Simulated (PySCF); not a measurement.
C$_{4}$H$_{10}$NSSi (SMILES C[SiH](C)[CH]C(N)=S) (doublet)

```tsv
atom	x (Å)	y (Å)	z (Å)
C	-1.7459	1.6730	0.5363
Si	-0.7250	0.4555	-0.5074
C	-1.6349	-1.2175	-0.6012
C	0.9085	0.2310	0.3867
C	1.9566	-0.4771	-0.1400
N	3.1425	-0.6181	0.5066
S	1.8318	-1.2062	-1.6822
H	-1.9138	1.2969	1.5409
H	-1.2540	2.6363	0.6223
H	-2.7174	1.8415	0.0845
H	-0.5110	1.0057	-1.8533
H	-1.0279	-1.9524	-1.1201
H	-1.8587	-1.6077	0.3882
H	-2.5730	-1.1199	-1.1387
H	1.0572	0.6562	1.3722
H	3.8309	-1.2435	0.1256
H	3.2270	-0.3417	1.4697
```

Geometry: GFN2-xTB.

These are results of PySCF 2.14.0, density-fitted response routines, UKS B3LYP, pcH-1 on C H N S Si, non-relativistic, mean-field spin-orbit, GIAO, not measurements.

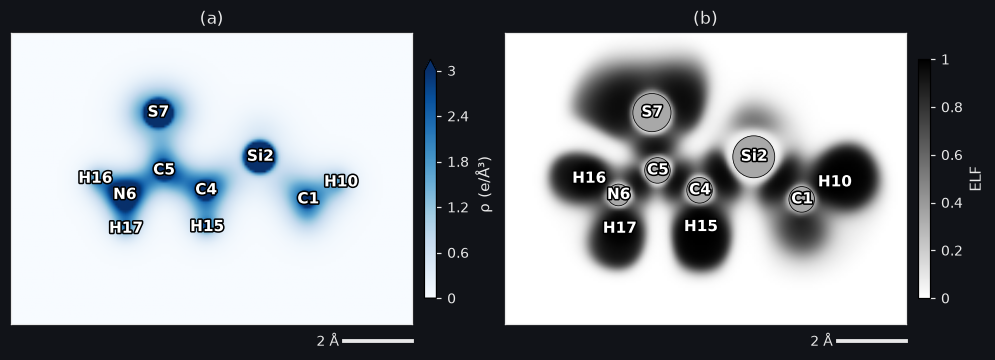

Figure 1. (a) electron density; (b) electron localisation function on the plane of atoms C5, C4 and H15. Grey discs cover the atomic cores in the ELF map.

What do the fields say about this system?

Atoms in the plane: C, Si, N, S and H.
C–N (1.36 Å): the density is about 2.3 e/Å³ at the midpoint; the ELF peaks at about 0.95 between the atoms (a covalent bond).
C–C (1.37 Å): ρ at the midpoint is about 2.2 e/Å³; the ELF peaks at about 0.95 between the atoms, as expected for a covalent bond.
C–S (1.71 Å): ρ is about 1.4 e/Å³ halfway; the ELF peaks at about 0.95 between the atoms, as expected for localised, covalent bonding.
C–Si (1.88 Å): the density is about 0.94 e/Å³ at the midpoint; the ELF peaks at about 0.95 between the atoms: localised, covalent bonding.
N–H (1.01 Å): ρ at the midpoint is about 2.9 e/Å³; the ELF climbs to about 1 towards the hydrogen, as it does in any bond to H: a covalent bond by its length.
The ELF also peaks beside S7, away from the bonds: non-bonding electrons, paired or unpaired.

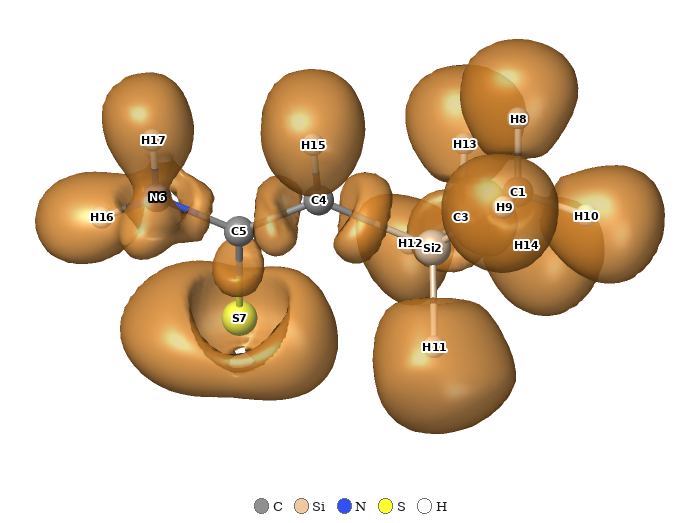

Figure 2. Isosurface of the ELF at 0.8 (orange), seen from one side. Only the valence region is drawn (cores and ρ < 0.01 e/Å³ removed).

What do the ELF domains correspond to?

At this value the surface marks out one region between bonded C–C atoms (shared pairs), one region between bonded C–S atoms (shared pairs), three regions between bonded C–Si atoms (shared pairs), eight regions around hydrogen nuclei, one ring or bowl of non-bonding electrons around S and one joined region spread over several atoms (H, N), in which their bonds and any lone pairs are merged.

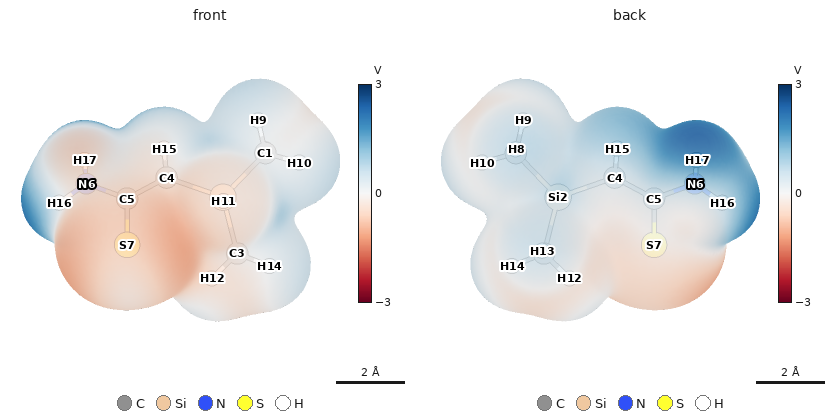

Figure 3. The electrostatic potential painted on the density surface at 0.002 e/bohr³, seen from the front and from behind; the colour scale runs from red (negative) to blue (positive).

Where is the surface potential most negative and most positive?

The most negative region (about −1.1 V) lies over S7, the most positive (about +2.3 V) over H17.

The PySCF run behind this (17 atoms in its input) took 92 s of wall time on one thread of Arm Neoverse V1, with a peak memory of 0.98 GiB. The host was shared, so the time is rough.
